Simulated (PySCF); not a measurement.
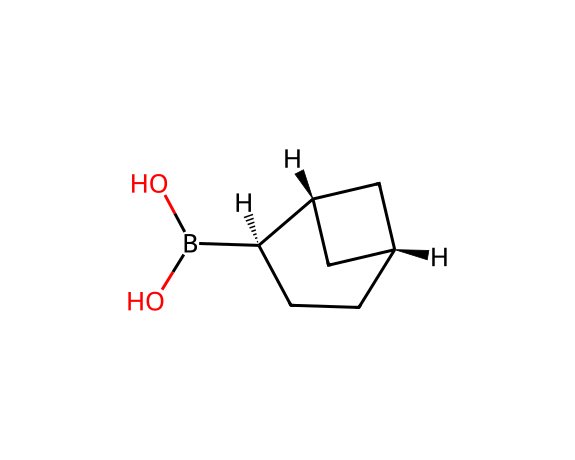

Give its SMILES.

OB(O)[C@@H]1CC[C@H]2C[C@@H]1C2

Give the formula, hydrogens included.

C7H13BO2.

An optimisation with GFN2-xTB gave a structure of which point group?

C1.

More results for the same structure follow; atom numbers are the same in all pictures, views and colours differ. The geometry was computed by an optimisation with GFN2-xTB. No frequency run is at hand to confirm it as a minimum.

### Geometry

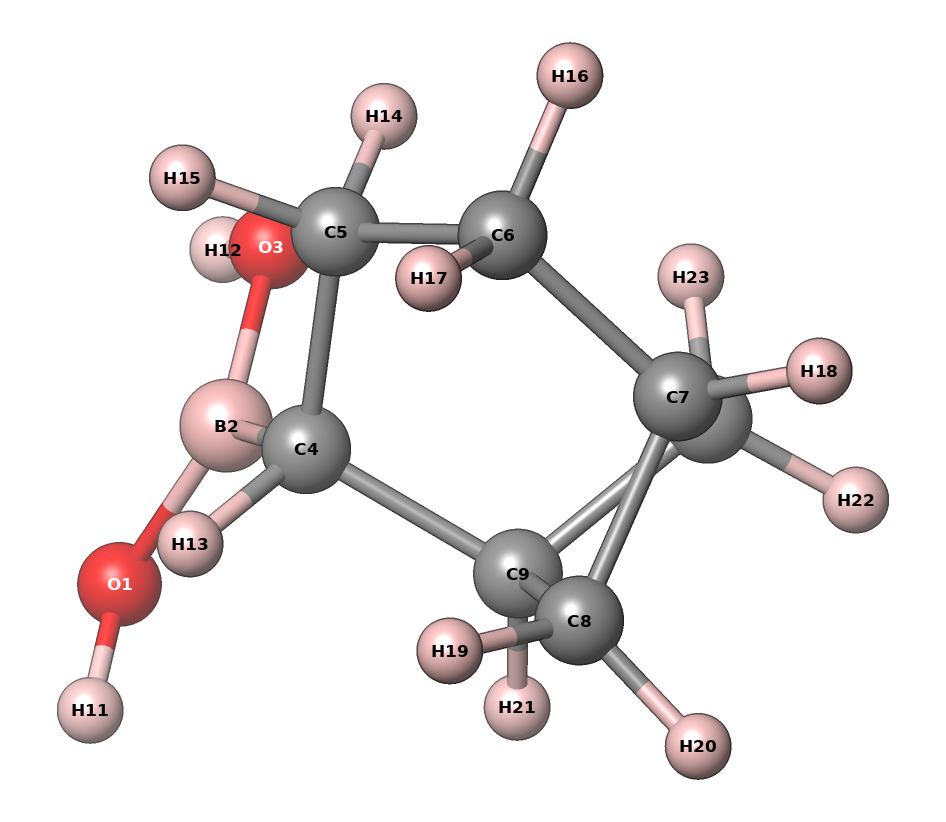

B2 lies behind C4. The molecule seen a little off the C4–B2 bond, C4 in front. Depth is shown by fading: the farther an atom, the more it takes the colour of the background. No frequency run is at hand to confirm it as a minimum.

What is the torsion angle C5–C4–B2–O1? The sign is positive where the front bond must turn clockwise to cover the back bond.

−156°, antiperiplanar (anti).

### NMR shielding

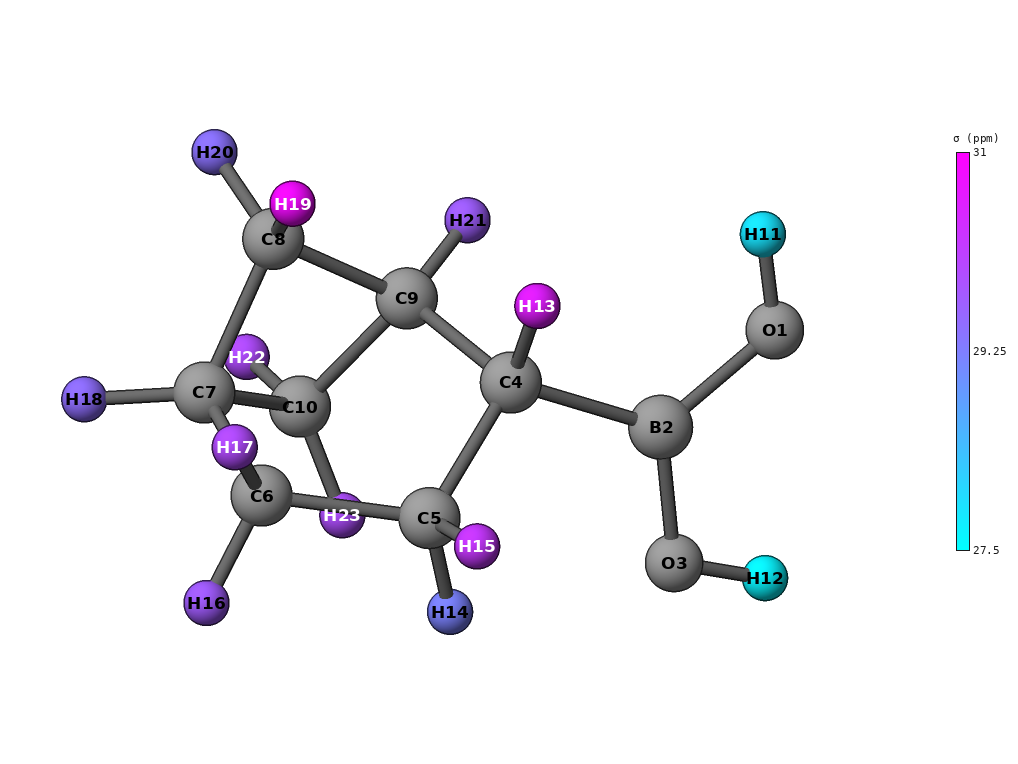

Atoms are coloured by their isotropic NMR shieldings (H only, the others grey). No frequency run is at hand to confirm it as a minimum. Method: GIAO PBE0/pcSseg-1 NMR shielding, non-relativistic, gas phase (PySCF 2.14.0).

Which H atom is the most shielded (lowest chemical shift)?

H19 (30.83 ppm).

Which H atom is the least shielded (highest chemical shift)?

H12 (27.64 ppm).

How wide is the range of H shifts?

3.19 ppm.

List the isotropic NMR shieldings of the H atoms.

```
atom  σ (ppm)
 H11    27.86
 H12    27.64
 H13    30.58
 H14    29.20
 H15    30.23
 H16    29.72
 H17    29.95
 H18    29.48
 H19    30.83
 H20    29.42
 H21    29.69
 H22    29.94
 H23    29.91
```

### Electronic properties

No frequency run is at hand to confirm it as a minimum. Method: PBE0/pcSseg-1, gas phase (PySCF 2.14.0).

What does the calculation give?

- dipole moment: 1.26 D
- HOMO energy (Kohn–Sham orbital): −7.51 eV
- LUMO energy (Kohn–Sham orbital): 1.03 eV
- HOMO–LUMO gap: 8.53 eV

### Charges

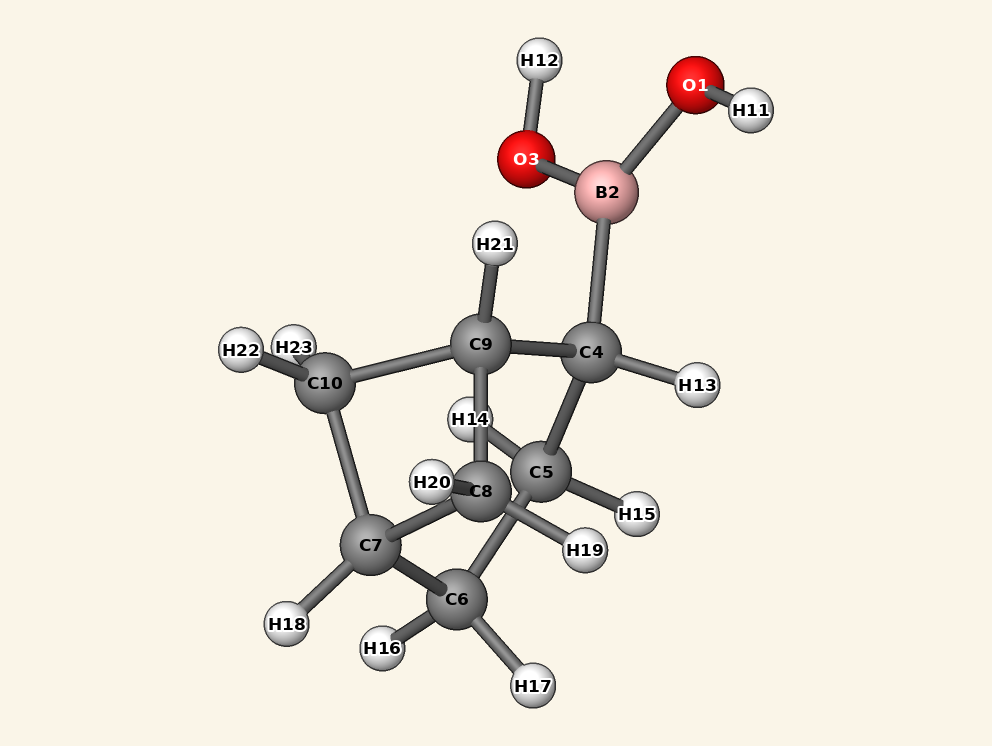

The questions are on ESP-fitted charges. No frequency run is at hand to confirm it as a minimum. Properties computed with PBE0/pcSseg-1, gas phase (PySCF 2.14.0).

List the ESP-fitted charges.

| atom | value (e) |
| --- | --- |
| O1 | −0.70 |
| B2 | 0.59 |
| O3 | −0.71 |
| C4 | −0.31 |
| C5 | 0.25 |
| C6 | −0.47 |
| C7 | 0.54 |
| C8 | −0.72 |
| C9 | 0.46 |
| C10 | −0.62 |
| H11 | 0.42 |
| H12 | 0.47 |
| H13 | 0.03 |
| H14 | 0.00 |
| H15 | −0.01 |
| H16 | 0.09 |
| H17 | 0.11 |
| H18 | −0.05 |
| H19 | 0.17 |
| H20 | 0.18 |
| H21 | −0.04 |
| H22 | 0.14 |
| H23 | 0.17 |

The geometry is semi-empirical. Around B such bond lengths and angles can be off by a tenth of an ångström or more and by several degrees, and values that hang on the shape move with them.

The PBE0/pcSseg-1 NMR shielding run behind this (23 atoms in its input) took 38 s (wall time) on one thread (processor not recorded).
